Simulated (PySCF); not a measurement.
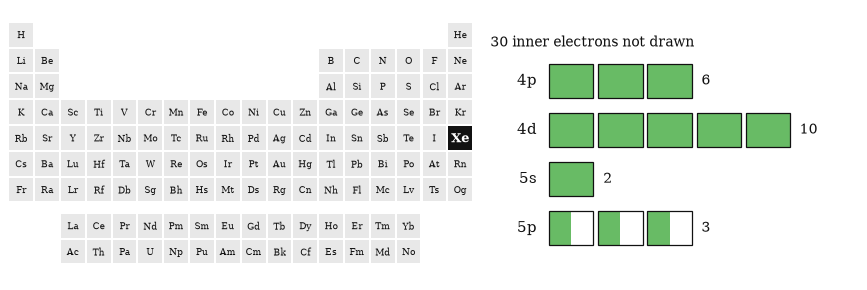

*Left, the place of xenon in the periodic table; right, the outer shells of the nominal configuration: a box for each of the 2l + 1 orbitals, shaded by the share of the shell that is filled, with the electron count at the right.*

## Atomic calculation for Xe³⁺

System: Xe³⁺, configuration 1s2 2s2 2p6 3s2 3p6 3d10 4s2 4p6 4d10 5s2 5p3, multiplicity 4.
Method: unrestricted MN15, STO-3G, non-relativistic, point nucleus (PySCF).

### Outcome

| quantity | value |
| --- | --- |
| outcome | converged |
| total energy | −7158.0595 hartree |
| kinetic energy | 7154.7731 hartree |
| ⟨S²⟩ | 3.750 |
| SCF iterations | 4 |
| hardware | 1 thread of Arm Neoverse V1, 23 GiB of memory available, shared host |

### What is odd here

One thing in this input was made odd on purpose: minimal basis. The program ran to the end. Its numbers are those of this setting; this run alone doesn't show how far the oddity moves them. Relativity is left out, which matters for an atom this heavy.

### Input
```python
from pyscf import gto, scf, dft, mp, cc
import basis_set_exchange as bse
mol = gto.M(atom="Xe 0 0 0", charge=3, spin=3, symmetry="D2h",
            basis=gto.basis.parse(bse.get_basis("STO-3G", elements=["Xe"], fmt="nwchem", header=False)))
mf = dft.UKS(mol, xc="MN15")
mf.irrep_nelec = {'Ag': (9, 9), 'B1g': (2, 2), 'B2g': (2, 2), 'B3g': (2, 2), 'B1u': (4, 3), 'B2u': (4, 3), 'B3u': (4, 3)}
mf.kernel()
```

The script is an equivalent of what the driver set up; the driver started from orbitals of its own, so the log can be shorter than this script's would be, and it computed the properties (radii, ⟨L²⟩, response) afterwards. It held the occupations shell by shell, which the script's counts by irreducible representation don't always enforce.

Launched within a batch (the task file carries these settings):
```bash
OMP_NUM_THREADS=1 python <driver script> TASK.json OUT
```

### Log (extracts)
```
damping factor = 0
level_shift factor = 0
DIIS = <class 'pyscf.scf.diis.CDIIS'>
diis_start_cycle = 1
diis_space = 10
diis_damp = 0
SCF conv_tol = 1e-09
SCF conv_tol_grad = None
number electrons alpha = 27  beta = 24
XC functionals = MN15
    H. S. Yu, X. He, S. L. Li, and D. G. Truhlar.,  Chem. Sci. 7, 5032-5051 (2016)
    H. S. Yu, X. He, S. L. Li, and D. G. Truhlar.,  Chem. Sci. 7, 5032-5051 (2016)
cycle= 1 E= -7158.05951486144  delta_E= -0.00334  |g|= 0.00293  |ddm|= 0.0514
cycle= 2 E= -7158.05951656303  delta_E= -1.7e-06  |g|= 7.25e-05  |ddm|= 0.00118
cycle= 3 E= -7158.05951656407  delta_E= -1.04e-09  |g|= 1.37e-07  |ddm|= 2.95e-05
cycle= 4 E= -7158.05951656407  delta_E= 3.64e-12  |g|= 6.87e-12  |ddm|= 2.73e-08
converged SCF energy = -7158.05951656407  <S^2> = 3.75  2S+1 = 4
```

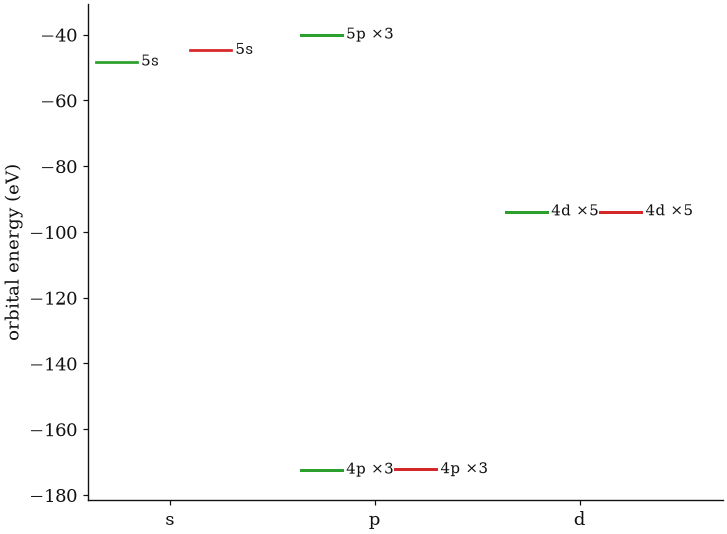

*Orbital energies of the mean field, from the top down to −172.4 eV, by angular momentum, α spin at the left of each column and β at the right; ×n counts the orbitals under one label.*

The highest filled orbital is 5p α at −40.1 eV, the lowest empty one p β at −33.6 eV.

Run time: the PySCF run behind this took 0.39 s on one thread of Arm Neoverse V1. The machine was shared, so the time is rough. Work shared with other runs, such as the integrals, isn't counted.
